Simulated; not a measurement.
**Molecular dynamics, with input and output: CH₈BN (part 1 of 3)**

System: CH₈BN.
Method: RHF/def2-SVP.

It belongs to a series of runs on one base structure; here: dynamics from the highest image of the converged band. Figures and captions count atoms from 1; the log counts them from 0 in places.

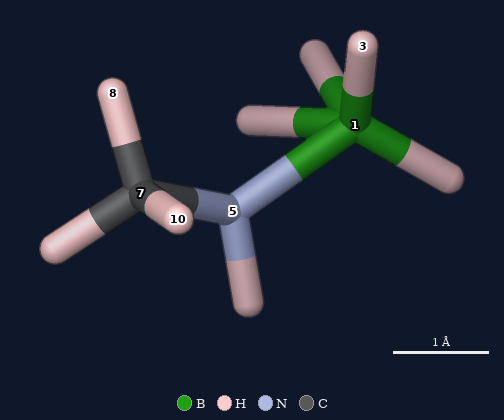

Fig. 1: The starting structure (stick view, seen at a tilt; atoms are numbered from 1 in the order of the input). Bond lengths as drawn: B–H 1.20 to 1.40 Å, B–N 1.57 Å, C–H 1.09 Å, C–N 1.45 Å and H–N 1.00 Å.

## Key numbers

| quantity | value |
| --- | --- |
| outcome | finished |
| mean temperature over the second half | 1945 K |
| trajectory | 200 steps, 100 fs |
| ensemble | nve |
| temperature in the input | 300.0 K |
| time step | 0.5 fs |
| potential energy (last step) | −3307.5981 eV |
| mean-field energy (last step) | −3307.5981 eV |
| largest force (length of the vector) (last step) | 2.519 eV/Å |
| hardware | 1 thread of Arm Neoverse V1, 24 GiB of memory available, shared host |
| wall time | 3.4 min |
| peak memory | 0.16 GiB |

So short a trajectory is not equilibrated.

## Input
```yaml
crystal:
  periodic: [false, false, false]
  atoms:
    - { symbol: B, position_ang: [-0.149056, -0.189497, 0.487559] }
    - { symbol: H, position_ang: [-1.39333, -0.293589, 1.115097] }
    - { symbol: H, position_ang: [0.473725, 0.544342, 1.209875] }
    - { symbol: H, position_ang: [-0.423202, 0.164881, -0.629304] }
    - { symbol: "N", position_ang: [0.210409, -1.715981, 0.61772] }
    - { symbol: H, position_ang: [0.224636, -2.209064, -0.253625] }
    - { symbol: C, position_ang: [1.229247, -2.146248, 1.549393] }
    - { symbol: H, position_ang: [1.020779, -1.737838, 2.538472] }
    - { symbol: H, position_ang: [1.241468, -3.234001, 1.636114] }
    - { symbol: H, position_ang: [2.230002, -1.810306, 1.259501] }
    - { symbol: H, position_ang: [-0.968378, -1.1799, 1.049895] }
basis:
  gaussian: { orbitals: def2-SVP }
hamiltonian:
  xc: hf
md:
  timestep: 0.5
  n_steps: 200
  ensemble: nve
  temperature: 300.0
  initial_velocities: maxwell_boltzmann
  seed: 9085
```

Launched with:
```bash
dft run input.yaml --threads 1 --pin off --max-ram 2048MiB --backend cpu --events-out ev --progress --plain --runs-dir out
```

## Log
```
Engine: dft, aarch64-unknown-linux-gnu
Functional definition: HF
  exchange = exact_x
  correlation = 0
930 factors; integrals over basis functions are off by at most 3.8e-4 eV
mean field evaluation 1: about -3303.6899 eV, gradient 2.6e1 eV
mean field evaluation 2: about -3303.6913 eV, gradient 2.6e1 eV
mean field evaluation 4: about -3305.5907 eV, gradient 3.6e0 eV
mean field evaluation 8: about -3305.6251 eV, gradient 3.9e-3 eV
mean field -3305.62511104 eV, -121.4794821976 hartree, gradient 1.5e-5 eV, S^2 0.000000; 0 other end points of the search recorded, 0 dependent functions left out
the calculation of the forces begins
reference -3305.62511104 eV, -121.4794821976 hartree; 13, 13 occupied and 69, 69 virtual orbitals, 930 factors
md step     0: t =     0.00 fs  T =   300.0 K  F+E_penalty+E_count = -3305.62511104 eV  E_kin = 0.349002 eV  conserved = -3305.27610904 eV  (29 SCF iters)
these checks for a lower state are left out or cut short: starts, cluster_reference, orbital_swaps, neighbouring_geometries, increment
930 factors; integrals over basis functions are off by at most 3.8e-4 eV
mean field -3305.61310533 eV, -121.4790409959 hartree, gradient 1.9e-5 eV, S^2 0.000000; 0 other end points of the search recorded, 0 dependent functions left out
the calculation of the forces begins
reference -3305.61310533 eV, -121.4790409959 hartree; 13, 13 occupied and 69, 69 virtual orbitals, 930 factors
md step     1: t =     0.50 fs  T =   289.8 K  F+E_penalty+E_count = -3305.61310533 eV  E_kin = 0.337146 eV  conserved = -3305.27595889 eV  (22 SCF iters)
[... from here on the SCF iterations and repeated set-up lines of each step are left out, up to the last step ...]
md step     2: t =     1.00 fs  T =   261.8 K  F+E_penalty+E_count = -3305.57998942 eV  E_kin = 0.304570 eV  conserved = -3305.27541895 eV  (22 SCF iters)
md step     3: t =     1.50 fs  T =   223.3 K  F+E_penalty+E_count = -3305.53443616 eV  E_kin = 0.259782 eV  conserved = -3305.27465462 eV  (23 SCF iters)
md step     4: t =     2.00 fs  T =   184.5 K  F+E_penalty+E_count = -3305.48853418 eV  E_kin = 0.214613 eV  conserved = -3305.27392138 eV  (23 SCF iters)
md step     5: t =     2.50 fs  T =   155.0 K  F+E_penalty+E_count = -3305.45379734 eV  E_kin = 0.180324 eV  conserved = -3305.27347351 eV  (22 SCF iters)
md step     6: t =     3.00 fs  T =   140.8 K  F+E_penalty+E_count = -3305.43724325 eV  E_kin = 0.163787 eV  conserved = -3305.27345586 eV  (22 SCF iters)
md step     7: t =     3.50 fs  T =   142.1 K  F+E_penalty+E_count = -3305.43917389 eV  E_kin = 0.165336 eV  conserved = -3305.27383748 eV  (23 SCF iters)
md step     8: t =     4.00 fs  T =   154.1 K  F+E_penalty+E_count = -3305.45364581 eV  E_kin = 0.179215 eV  conserved = -3305.27443088 eV  (23 SCF iters)
md step     9: t =     4.50 fs  T =   168.8 K  F+E_penalty+E_count = -3305.47134847 eV  E_kin = 0.196365 eV  conserved = -3305.27498311 eV  (23 SCF iters)
md step    10: t =     5.00 fs  T =   179.0 K  F+E_penalty+E_count = -3305.48351533 eV  E_kin = 0.208230 eV  conserved = -3305.27528547 eV  (23 SCF iters)
md step    11: t =     5.50 fs  T =   180.5 K  F+E_penalty+E_count = -3305.48519371 eV  E_kin = 0.209945 eV  conserved = -3305.27524911 eV  (23 SCF iters)
md step    12: t =     6.00 fs  T =   173.4 K  F+E_penalty+E_count = -3305.47668436 eV  E_kin = 0.201760 eV  conserved = -3305.27492435 eV  (23 SCF iters)
md step    13: t =     6.50 fs  T =   161.9 K  F+E_penalty+E_count = -3305.46282120 eV  E_kin = 0.188358 eV  conserved = -3305.27446307 eV  (23 SCF iters)
md step    14: t =     7.00 fs  T =   151.8 K  F+E_penalty+E_count = -3305.45066506 eV  E_kin = 0.176627 eV  conserved = -3305.27403845 eV  (23 SCF iters)
md step    15: t =     7.50 fs  T =   148.8 K  F+E_penalty+E_count = -3305.44684354 eV  E_kin = 0.173082 eV  conserved = -3305.27376176 eV  (23 SCF iters)
md step    16: t =     8.00 fs  T =   156.6 K  F+E_penalty+E_count = -3305.45579317 eV  E_kin = 0.182142 eV  conserved = -3305.27365138 eV  (23 SCF iters)
md step    17: t =     8.50 fs  T =   176.9 K  F+E_penalty+E_count = -3305.47940429 eV  E_kin = 0.205738 eV  conserved = -3305.27366596 eV  (23 SCF iters)
md step    18: t =     9.00 fs  T =   209.6 K  F+E_penalty+E_count = -3305.51760942 eV  E_kin = 0.243846 eV  conserved = -3305.27376305 eV  (23 SCF iters)
md step    19: t =     9.50 fs  T =   253.7 K  F+E_penalty+E_count = -3305.56906350 eV  E_kin = 0.295133 eV  conserved = -3305.27393090 eV  (22 SCF iters)
md step    20: t =    10.00 fs  T =   307.1 K  F+E_penalty+E_count = -3305.63141852 eV  E_kin = 0.357239 eV  conserved = -3305.27417930 eV  (22 SCF iters)
md step    21: t =    10.50 fs  T =   366.9 K  F+E_penalty+E_count = -3305.70129788 eV  E_kin = 0.426793 eV  conserved = -3305.27450530 eV  (22 SCF iters)
md step    22: t =    11.00 fs  T =   429.5 K  F+E_penalty+E_count = -3305.77445740 eV  E_kin = 0.499602 eV  conserved = -3305.27485536 eV  (22 SCF iters)
md step    23: t =    11.50 fs  T =   491.3 K  F+E_penalty+E_count = -3305.84667167 eV  E_kin = 0.571567 eV  conserved = -3305.27510484 eV  (22 SCF iters)
md step    24: t =    12.00 fs  T =   550.6 K  F+E_penalty+E_count = -3305.91557563 eV  E_kin = 0.640479 eV  conserved = -3305.27509615 eV  (22 SCF iters)
md step    25: t =    12.50 fs  T =   608.6 K  F+E_penalty+E_count = -3305.98277414 eV  E_kin = 0.707997 eV  conserved = -3305.27477757 eV  (25 SCF iters)
md step    26: t =    13.00 fs  T =   670.3 K  F+E_penalty+E_count = -3306.05417498 eV  E_kin = 0.779817 eV  conserved = -3305.27435845 eV  (22 SCF iters)
md step    27: t =    13.50 fs  T =   741.3 K  F+E_penalty+E_count = -3306.13659194 eV  E_kin = 0.862380 eV  conserved = -3305.27421168 eV  (22 SCF iters)
md step    28: t =    14.00 fs  T =   823.4 K  F+E_penalty+E_count = -3306.23234586 eV  E_kin = 0.957868 eV  conserved = -3305.27447832 eV  (22 SCF iters)
md step    29: t =    14.50 fs  T =   913.3 K  F+E_penalty+E_count = -3306.33739522 eV  E_kin = 1.062511 eV  conserved = -3305.27488420 eV  (22 SCF iters)
md step    30: t =    15.00 fs  T =  1006.0 K  F+E_penalty+E_count = -3306.44537272 eV  E_kin = 1.170290 eV  conserved = -3305.27508316 eV  (22 SCF iters)
md step    31: t =    15.50 fs  T =  1098.4 K  F+E_penalty+E_count = -3306.55278840 eV  E_kin = 1.277768 eV  conserved = -3305.27502056 eV  (22 SCF iters)
md step    32: t =    16.00 fs  T =  1190.8 K  F+E_penalty+E_count = -3306.66016842 eV  E_kin = 1.385284 eV  conserved = -3305.27488433 eV  (22 SCF iters)
md step    33: t =    16.50 fs  T =  1284.7 K  F+E_penalty+E_count = -3306.76945531 eV  E_kin = 1.494586 eV  conserved = -3305.27486951 eV  (22 SCF iters)
md step    34: t =    17.00 fs  T =  1380.4 K  F+E_penalty+E_count = -3306.88097266 eV  E_kin = 1.605907 eV  conserved = -3305.27506542 eV  (22 SCF iters)
md step    35: t =    17.50 fs  T =  1475.4 K  F+E_penalty+E_count = -3306.99183501 eV  E_kin = 1.716360 eV  conserved = -3305.27547493 eV  (22 SCF iters)
md step    36: t =    18.00 fs  T =  1564.3 K  F+E_penalty+E_count = -3307.09580024 eV  E_kin = 1.819771 eV  conserved = -3305.27602932 eV  (22 SCF iters)
md step    37: t =    18.50 fs  T =  1640.0 K  F+E_penalty+E_count = -3307.18444672 eV  E_kin = 1.907900 eV  conserved = -3305.27654717 eV  (22 SCF iters)
md step    38: t =    19.00 fs  T =  1696.3 K  F+E_penalty+E_count = -3307.25015334 eV  E_kin = 1.973421 eV  conserved = -3305.27673209 eV  (22 SCF iters)
md step    39: t =    19.50 fs  T =  1731.4 K  F+E_penalty+E_count = -3307.29061509 eV  E_kin = 2.014257 eV  conserved = -3305.27635798 eV  (22 SCF iters)
md step    40: t =    20.00 fs  T =  1750.4 K  F+E_penalty+E_count = -3307.31189681 eV  E_kin = 2.036291 eV  conserved = -3305.27560557 eV  (22 SCF iters)
md step    41: t =    20.50 fs  T =  1762.4 K  F+E_penalty+E_count = -3307.32535308 eV  E_kin = 2.050264 eV  conserved = -3305.27508859 eV  (22 SCF iters)
md step    42: t =    21.00 fs  T =  1773.7 K  F+E_penalty+E_count = -3307.33868364 eV  E_kin = 2.063465 eV  conserved = -3305.27521823 eV  (22 SCF iters)
md step    43: t =    21.50 fs  T =  1783.2 K  F+E_penalty+E_count = -3307.35018019 eV  E_kin = 2.074511 eV  conserved = -3305.27566898 eV  (22 SCF iters)
md step    44: t =    22.00 fs  T =  1785.8 K  F+E_penalty+E_count = -3307.35332804 eV  E_kin = 2.077520 eV  conserved = -3305.27580758 eV  (22 SCF iters)
md step    45: t =    22.50 fs  T =  1779.8 K  F+E_penalty+E_count = -3307.34596680 eV  E_kin = 2.070559 eV  conserved = -3305.27540818 eV  (23 SCF iters)
md step    46: t =    23.00 fs  T =  1770.1 K  F+E_penalty+E_count = -3307.33392046 eV  E_kin = 2.059179 eV  conserved = -3305.27474097 eV  (23 SCF iters)
md step    47: t =    23.50 fs  T =  1764.8 K  F+E_penalty+E_count = -3307.32724117 eV  E_kin = 2.053013 eV  conserved = -3305.27422815 eV  (23 SCF iters)
md step    48: t =    24.00 fs  T =  1770.4 K  F+E_penalty+E_count = -3307.33379303 eV  E_kin = 2.059635 eV  conserved = -3305.27415848 eV  (25 SCF iters)
md step    49: t =    24.50 fs  T =  1788.0 K  F+E_penalty+E_count = -3307.35466349 eV  E_kin = 2.080087 eV  conserved = -3305.27457636 eV  (22 SCF iters)
md step    50: t =    25.00 fs  T =  1812.1 K  F+E_penalty+E_count = -3307.38335717 eV  E_kin = 2.108072 eV  conserved = -3305.27528519 eV  (22 SCF iters)
md step    51: t =    25.50 fs  T =  1833.4 K  F+E_penalty+E_count = -3307.40884112 eV  E_kin = 2.132921 eV  conserved = -3305.27592048 eV  (22 SCF iters)
md step    52: t =    26.00 fs  T =  1844.0 K  F+E_penalty+E_count = -3307.42130435 eV  E_kin = 2.145230 eV  conserved = -3305.27607403 eV  (22 SCF iters)
md step    53: t =    26.50 fs  T =  1842.1 K  F+E_penalty+E_count = -3307.41848653 eV  E_kin = 2.142981 eV  conserved = -3305.27550596 eV  (22 SCF iters)
md step    54: t =    27.00 fs  T =  1835.0 K  F+E_penalty+E_count = -3307.40915241 eV  E_kin = 2.134735 eV  conserved = -3305.27441759 eV  (23 SCF iters)
md step    55: t =    27.50 fs  T =  1836.2 K  F+E_penalty+E_count = -3307.40968130 eV  E_kin = 2.136152 eV  conserved = -3305.27352971 eV  (23 SCF iters)
md step    56: t =    28.00 fs  T =  1856.4 K  F+E_penalty+E_count = -3307.43319729 eV  E_kin = 2.159624 eV  conserved = -3305.27357301 eV  (23 SCF iters)
md step    57: t =    28.50 fs  T =  1894.9 K  F+E_penalty+E_count = -3307.47895160 eV  E_kin = 2.204411 eV  conserved = -3305.27454052 eV  (23 SCF iters)
md step    58: t =    29.00 fs  T =  1939.8 K  F+E_penalty+E_count = -3307.53233632 eV  E_kin = 2.256617 eV  conserved = -3305.27571913 eV  (22 SCF iters)
md step    59: t =    29.50 fs  T =  1975.9 K  F+E_penalty+E_count = -3307.57514368 eV  E_kin = 2.298696 eV  conserved = -3305.27644751 eV  (22 SCF iters)
md step    60: t =    30.00 fs  T =  1993.4 K  F+E_penalty+E_count = -3307.59560778 eV  E_kin = 2.319053 eV  conserved = -3305.27655503 eV  (22 SCF iters)
md step    61: t =    30.50 fs  T =  1990.2 K  F+E_penalty+E_count = -3307.59150305 eV  E_kin = 2.315292 eV  conserved = -3305.27621114 eV  (22 SCF iters)
md step    62: t =    31.00 fs  T =  1970.4 K  F+E_penalty+E_count = -3307.56788484 eV  E_kin = 2.292232 eV  conserved = -3305.27565281 eV  (22 SCF iters)
md step    63: t =    31.50 fs  T =  1941.2 K  F+E_penalty+E_count = -3307.53340316 eV  E_kin = 2.258330 eV  conserved = -3305.27507297 eV  (22 SCF iters)
md step    64: t =    32.00 fs  T =  1910.4 K  F+E_penalty+E_count = -3307.49711480 eV  E_kin = 2.222494 eV  conserved = -3305.27462085 eV  (23 SCF iters)
md step    65: t =    32.50 fs  T =  1883.9 K  F+E_penalty+E_count = -3307.46604292 eV  E_kin = 2.191650 eV  conserved = -3305.27439300 eV  (23 SCF iters)
md step    66: t =    33.00 fs  T =  1864.8 K  F+E_penalty+E_count = -3307.44376647 eV  E_kin = 2.169406 eV  conserved = -3305.27436090 eV  (22 SCF iters)
md step    67: t =    33.50 fs  T =  1853.9 K  F+E_penalty+E_count = -3307.43099938 eV  E_kin = 2.156663 eV  conserved = -3305.27433668 eV  (23 SCF iters)
md step    68: t =    34.00 fs  T =  1851.8 K  F+E_penalty+E_count = -3307.42840664 eV  E_kin = 2.154272 eV  conserved = -3305.27413423 eV  (23 SCF iters)
md step    69: t =    34.50 fs  T =  1861.2 K  F+E_penalty+E_count = -3307.43909405 eV  E_kin = 2.165217 eV  conserved = -3305.27387699 eV  (23 SCF iters)
md step    70: t =    35.00 fs  T =  1884.7 K  F+E_penalty+E_count = -3307.46652015 eV  E_kin = 2.192512 eV  conserved = -3305.27400858 eV  (23 SCF iters)
md step    71: t =    35.50 fs  T =  1919.9 K  F+E_penalty+E_count = -3307.50820742 eV  E_kin = 2.233472 eV  conserved = -3305.27473525 eV  (31 SCF iters)
md step    72: t =    36.00 fs  T =  1957.7 K  F+E_penalty+E_count = -3307.55305949 eV  E_kin = 2.277420 eV  conserved = -3305.27563950 eV  (23 SCF iters)
md step    73: t =    36.50 fs  T =  1986.8 K  F+E_penalty+E_count = -3307.58740565 eV  E_kin = 2.311286 eV  conserved = -3305.27611981 eV  (23 SCF iters)
md step    74: t =    37.00 fs  T =  2001.0 K  F+E_penalty+E_count = -3307.60380313 eV  E_kin = 2.327823 eV  conserved = -3305.27598057 eV  (23 SCF iters)
md step    75: t =    37.50 fs  T =  2001.8 K  F+E_penalty+E_count = -3307.60421697 eV  E_kin = 2.328764 eV  conserved = -3305.27545330 eV  (23 SCF iters)
md step    76: t =    38.00 fs  T =  1995.9 K  F+E_penalty+E_count = -3307.59675415 eV  E_kin = 2.321862 eV  conserved = -3305.27489229 eV  (22 SCF iters)
md step    77: t =    38.50 fs  T =  1990.5 K  F+E_penalty+E_count = -3307.59018931 eV  E_kin = 2.315626 eV  conserved = -3305.27456367 eV  (23 SCF iters)
md step    78: t =    39.00 fs  T =  1990.0 K  F+E_penalty+E_count = -3307.58965534 eV  E_kin = 2.315062 eV  conserved = -3305.27459317 eV  (23 SCF iters)
md step    79: t =    39.50 fs  T =  1993.9 K  F+E_penalty+E_count = -3307.59458244 eV  E_kin = 2.319615 eV  conserved = -3305.27496695 eV  (23 SCF iters)
md step    80: t =    40.00 fs  T =  1997.3 K  F+E_penalty+E_count = -3307.59901151 eV  E_kin = 2.323494 eV  conserved = -3305.27551723 eV  (23 SCF iters)
md step    81: t =    40.50 fs  T =  1993.0 K  F+E_penalty+E_count = -3307.59441393 eV  E_kin = 2.318486 eV  conserved = -3305.27592813 eV  (23 SCF iters)
md step    82: t =    41.00 fs  T =  1976.0 K  F+E_penalty+E_count = -3307.57465403 eV  E_kin = 2.298781 eV  conserved = -3305.27587283 eV  (23 SCF iters)
md step    83: t =    41.50 fs  T =  1947.4 K  F+E_penalty+E_count = -3307.54076581 eV  E_kin = 2.265452 eV  conserved = -3305.27531346 eV  (23 SCF iters)
md step    84: t =    42.00 fs  T =  1913.9 K  F+E_penalty+E_count = -3307.50115412 eV  E_kin = 2.226469 eV  conserved = -3305.27468491 eV  (23 SCF iters)
md step    85: t =    42.50 fs  T =  1883.0 K  F+E_penalty+E_count = -3307.46507654 eV  E_kin = 2.190557 eV  conserved = -3305.27451986 eV  (23 SCF iters)
md step    86: t =    43.00 fs  T =  1856.9 K  F+E_penalty+E_count = -3307.43506497 eV  E_kin = 2.160257 eV  conserved = -3305.27480803 eV  (23 SCF iters)
```
